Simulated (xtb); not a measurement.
Calculation of the molecule and its ions, with input and output: SiH2SF

SiH2SF, multiplicity 2, SMILES F[SiH2][S], computed with GFN1-xTB (xtb 6.7.1 later snapshot).

The geometry was optimised with GFN2-xTB.

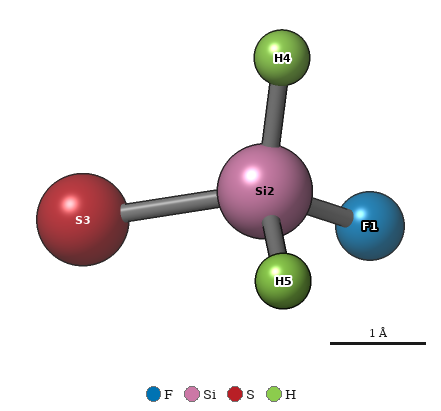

**Figure 1.** The input geometry (ball-and-stick view, seen at a tilt; atoms are numbered from 1 in the order of the input). Bond lengths as drawn: F–Si 1.60 Å, H–Si 1.45 Å and S–Si 2.12 Å.

Input (mol.coord):
```
$coord
     -0.640560464464     -0.007067575706      2.898858772437  f
      0.244681738617     -0.202937688524      0.006406171562  si
     -2.219464436112      2.032702803215     -2.219445538850  s
     -0.048622653187     -2.831867981319     -0.686254042158  h
      2.758282046026      0.870275572174     -0.077781127290  h
$end
```

Run on 1 thread of Arm Neoverse V1, 24 GiB of memory available, shared host.

Run as:
```bash
xtb mol.coord --vipea -u 1 --acc 0.001 | tee run.log
```

Log:
```
* xtb version 6.7.1
   ID    Z sym.   atoms
    1    9 f      1
    2   14 si     2
    3   16 s      3
    4    1 h      4, 5

           -------------------------------------------------
          |                Calculation Setup                |
           -------------------------------------------------

          program call               : xtb mol.coord --vipea -u 1 --acc 0.001
          coordinate file            : mol.coord
          omp threads                :                     1

           -------------------------------------------------
          |                 G F N 1 - x T B                 |
           -------------------------------------------------

      * Hamiltonian:
        H0-scaling (s, p, d)           1.850000    2.250000    2.000000
        zeta-weighting                 0.000000
      * Dispersion:
        s8                             2.400000
        a1                             0.630000
        a2                             5.000000
        s9                             0.000000
      * Repulsion:
        kExp                           1.500000
        rExp                           1.000000
      * Coulomb:
        alpha                          2.000000
        third order                    atomic
        anisotropic                    false
      * Halogen bond correction:
        rad-scale                      1.300000
        damping                        0.440000

          ...................................................
          :                      SETUP                      :
          :.................................................:
          :  # basis functions                  28          :
          :  # atomic orbitals                  26          :
          :  # shells                           12          :
          :  # electrons                        19          :
          :  # halogen bonds                     0          :
          :  max. iterations                   250          :
          :  Hamiltonian                  GFN1-xTB          :
          :  restarted?                      false          :
          :  GBSA solvation                  false          :
          :  PC potential                    false          :
          :  electronic temp.          300.0000000     K    :
          :  accuracy                    0.0010000          :
          :  -> integral cutoff          0.5500000E+02      :
          :  -> integral neglect         0.1000000E-10      :
          :  -> SCF convergence          0.1000000E-08 Eh   :
          :  -> wf. convergence          0.2000000E-07 e    :
          :  Broyden damping             0.4000000          :
          :  net charge                          0          :
          :  unpaired electrons                  1          :
          ...................................................

 iter      E             dE          RMSdq      gap      omega  full diag
   1    -11.8640036 -0.118640E+02  0.636E+00    6.47       0.0  T
   2    -11.8748171 -0.108135E-01  0.350E+00    7.32       1.0  T
   3    -11.8575495  0.172677E-01  0.204E+00    6.12       1.0  T
   4    -11.8816656 -0.241161E-01  0.278E-01    6.91       1.0  T
   5    -11.8817614 -0.958486E-04  0.738E-02    6.89       1.0  T
   6    -11.8817748 -0.133267E-04  0.178E-02    6.91       2.5  T
   7    -11.8817759 -0.111418E-05  0.926E-03    6.90       4.8  T
   8    -11.8817764 -0.539973E-06  0.147E-03    6.91      30.4  T
   9    -11.8817764  0.105877E-08  0.134E-03    6.91      33.3  T
  10    -11.8817764 -0.108193E-07  0.126E-05    6.91    3555.6  T
  11    -11.8817764 -0.779821E-12  0.286E-07    6.91  100000.0  T
  12    -11.8817764 -0.319744E-13  0.512E-08    6.91  100000.0  T
  13    -11.8817764  0.266454E-13  0.135E-07    6.91  100000.0  T

   *** convergence criteria satisfied after 13 iterations ***

         #    Occupation            Energy/Eh            Energy/eV
      -------------------------------------------------------------
         1        2.0000           -0.8571986             -23.3256
       ...           ...                  ...                  ...
         4        2.0000           -0.5516938             -15.0124
         5        2.0000           -0.5515284             -15.0079
         6        2.0000           -0.5338405             -14.5265
         7        2.0000           -0.4758105             -12.9475
         8        2.0000           -0.4541042             -12.3568
         9        1.7224           -0.4346478             -11.8274
        10        1.2776           -0.4328307             -11.7779 (HOMO)
        11                         -0.1789971              -4.8708 (LUMO)
        12                         -0.1664413              -4.5291
        13                         -0.1044609              -2.8425
        14                         -0.0736079              -2.0030
        15                         -0.0639374              -1.7398
       ...                                ...                  ...
        26                          1.3577472              36.9462
      -------------------------------------------------------------
                  HL-Gap            0.2538336 Eh            6.9072 eV
             Fermi-level           -0.3698266 Eh          -10.0635 eV

 SCC (total)                   0 d,  0 h,  0 min,  0.004 sec
 SCC setup                      ...        0 min,  0.000 sec (  1.349%)
 Dispersion                     ...        0 min,  0.000 sec (  0.564%)
 classical contributions        ...        0 min,  0.000 sec (  0.109%)
 integral evaluation            ...        0 min,  0.001 sec ( 22.496%)
 iterations                     ...        0 min,  0.002 sec ( 42.814%)
 molecular gradient             ...        0 min,  0.001 sec ( 30.536%)
 printout                       ...        0 min,  0.000 sec (  1.838%)

         :::::::::::::::::::::::::::::::::::::::::::::::::::::
         ::                     SUMMARY                     ::
         :::::::::::::::::::::::::::::::::::::::::::::::::::::
         :: total energy             -11.839515017101 Eh    ::
         :: gradient norm              0.037338013911 Eh/a0 ::
         :: HOMO-LUMO gap              6.907164457034 eV    ::
         ::.................................................::
         :: SCC energy               -11.881776436323 Eh    ::
         :: -> electrostatic           0.012946729100 Eh    ::
         :: repulsion energy           0.043522123051 Eh    ::
         :: dispersion energy         -0.001260703830 Eh    ::
         :: halogen bond corr.         0.000000000000 Eh    ::
         :: add. restraining           0.000000000000 Eh    ::
         :: total charge               0.000000000490 e     ::
         :::::::::::::::::::::::::::::::::::::::::::::::::::::

           -------------------------------------------------
          |        vertical delta SCC IP calculation        |
           -------------------------------------------------

 iter      E             dE          RMSdq      gap      omega  full diag
   1    -11.2202492 -0.112202E+02  0.364E+00    0.05       0.0  T
   2    -10.8675835  0.352666E+00  0.808E+00    1.16       1.0  T
   3    -11.2839387 -0.416355E+00  0.201E+00    0.05       1.0  T
   4    -11.2213834  0.625553E-01  0.332E+00    0.29       1.0  T
   5    -11.2087321  0.126513E-01  0.315E+00    0.03       1.0  T
   6    -11.2333942 -0.246621E-01  0.274E+00    0.01       1.0  T
   7    -11.2758684 -0.424741E-01  0.201E+00    0.18       1.0  T
   8    -11.3058416 -0.299733E-01  0.847E-01    0.06       1.0  T
   9    -11.3108295 -0.498793E-02  0.467E-01    0.08       1.0  T
  10    -11.3119675 -0.113801E-02  0.313E-01    0.08       1.0  T
  11    -11.3128654 -0.897876E-03  0.912E-02    0.09       1.0  T
  12    -11.3129442 -0.787783E-04  0.952E-04    0.09      47.0  T
  13    -11.3129442 -0.427079E-08  0.587E-04    0.09      76.2  T
  14    -11.3129442  0.154754E-08  0.705E-04    0.09      63.4  T
  15    -11.3129442 -0.437057E-08  0.133E-04    0.09     336.2  T
  16    -11.3129442 -0.144743E-09  0.441E-05    0.09    1015.1  T
  17    -11.3129442 -0.130260E-10  0.234E-05    0.09    1914.8  T
  18    -11.3129442 -0.524558E-11  0.122E-06    0.09   36769.4  T
  19    -11.3129442  0.177636E-14  0.262E-08    0.09  100000.0  T
  20    -11.3129442 -0.497380E-13  0.144E-08    0.09  100000.0  T
     SCC iter.                  ...        0 min,  0.002 sec
     gradient                   ...        0 min,  0.001 sec
------------------------------------------------------------------------
empirical IP shift (eV):    4.8455
delta SCC IP (eV):   10.6332
------------------------------------------------------------------------
           -------------------------------------------------
          |        vertical delta SCC EA calculation        |
           -------------------------------------------------

 iter      E             dE          RMSdq      gap      omega  full diag
   1    -12.0974496 -0.120974E+02  0.551E+00    7.22       0.0  T
   2    -12.1533763 -0.559267E-01  0.251E+00    5.34       1.0  T
   3    -12.1627011 -0.932479E-02  0.216E+00    6.08       1.0  T
   4    -12.1675769 -0.487580E-02  0.116E+00    5.65       1.0  T
   5    -12.1676552 -0.782614E-04  0.492E-01    5.58       1.0  T
   6    -12.1676961 -0.409423E-04  0.782E-02    5.61       1.0  T
   7    -12.1677226 -0.264835E-04  0.119E-02    5.63       3.8  T
   8    -12.1677229 -0.304976E-06  0.341E-03    5.64      13.1  T
   9    -12.1677229 -0.455331E-07  0.104E-03    5.63      43.2  T
  10    -12.1677229 -0.202811E-08  0.895E-04    5.63      50.0  T
  11    -12.1677229 -0.330434E-08  0.613E-06    5.63    7300.1  T
  12    -12.1677229  0.941469E-13  0.772E-06    5.63    5796.2  T
  13    -12.1677229 -0.163425E-12  0.225E-07    5.63  100000.0  T
  14    -12.1677229  0.177636E-14  0.206E-10    5.63  100000.0  T
  15    -12.1677229  0.710543E-14  0.144E-10    5.63  100000.0  T
     SCC iter.                  ...        0 min,  0.001 sec
     gradient                   ...        0 min,  0.001 sec
------------------------------------------------------------------------
empirical EA shift (eV):    4.8455
delta SCC EA (eV):    2.9355
------------------------------------------------------------------------
           -------------------------------------------------
          |                Property Printout                |
           -------------------------------------------------

    * Orbital Energies and Occupations

         #    Occupation            Energy/Eh            Energy/eV
      -------------------------------------------------------------
         1        2.0000           -0.6121635             -16.6578
         2        2.0000           -0.5424166             -14.7599
         3        2.0000           -0.3656631              -9.9502
         4        2.0000           -0.3286844              -8.9440
         5        2.0000           -0.3271998              -8.9036
         6        2.0000           -0.3088950              -8.4055
         7        2.0000           -0.2571020              -6.9961
         8        2.0000           -0.1896422              -5.1604
         9        2.0000           -0.1459874              -3.9725
        10        2.0000           -0.1451822              -3.9506 (HOMO)
        11                          0.0618870               1.6840 (LUMO)
        12                          0.0795301               2.1641
        13                          0.1399653               3.8087
        14                          0.1529776               4.1627
        15                          0.1681906               4.5767
        16                          0.2332645               6.3474
        17                          0.2617004               7.1212
        18                          0.2737077               7.4480
        19                          0.2861874               7.7876
        20                          0.2943117               8.0086
        21                          0.3690414              10.0421
       ...                                ...                  ...
        26                          1.5901604              43.2705
      -------------------------------------------------------------
                  HL-Gap            0.2070691 Eh            5.6346 eV
             Fermi-level           -0.0416476 Eh           -1.1333 eV

  Mulliken/CM5 charges         n(s)   n(p)   n(d)
     1     -0.30637 -0.28726   1.779  5.527  0.000
     2      0.10825 -0.11523   1.076  1.870  0.945
     3     -0.55771 -0.53383   1.894  4.677 -0.013
     4     -0.12209 -0.03184   1.122  0.000  0.000
     5     -0.12209 -0.03184   1.122  0.000  0.000

Wiberg/Mayer (AO) data.
largest (>0.10) Wiberg bond orders for each atom

 ---------------------------------------------------------------------------
     #   Z sym  total        # sym  WBO       # sym  WBO       # sym  WBO
 ---------------------------------------------------------------------------
     1   9      1.203 --     2      1.152
     2  14      5.025 --     3      1.981     1      1.152     5      0.946
                             4      0.946
     3  16      2.059 --     2      1.981
     4   1      0.992 --     2      0.946
     5   1      0.992 --     2      0.946
 ---------------------------------------------------------------------------

Topologies differ in total number of bonds
Writing topology from bond orders to xtbtopo.mol

 dipole moment from electron density (au)
     X       Y       Z
   1.6653  -1.4186   1.0398  total (Debye):    6.156

           -------------------------------------------------
          | TOTAL ENERGY              -12.125461521425 Eh   |
          | GRADIENT NORM               0.113310180869 Eh/α |
          | HOMO-LUMO GAP               5.634637794788 eV   |
           -------------------------------------------------

------------------------------------------------------------------------
------------------------------------------------------------------------
 total:
 *  cpu-time:     0 d,  0 h,  0 min,  0.017 sec
 * ratio c/w:     1.000 speedup
 SCF:
 *  cpu-time:     0 d,  0 h,  0 min,  0.012 sec
 * ratio c/w:     1.000 speedup
```

Standard error:
```
normal termination of xtb
```

Results in brief:

```json
{"quantity": "outcome", "value": "converged"}
{"quantity": "electrons treated", "value": "19"}
{"quantity": "total energy", "value": "−11.839515 hartree"}
{"quantity": "dispersion energy", "value": "−0.001261 hartree"}
{"quantity": "basis functions", "value": "28"}
{"quantity": "peak memory", "value": "0.072 GiB"}
```

Remarks:

The record of the run, not the program, notes: no spin polarisation: high-spin states lie too high.
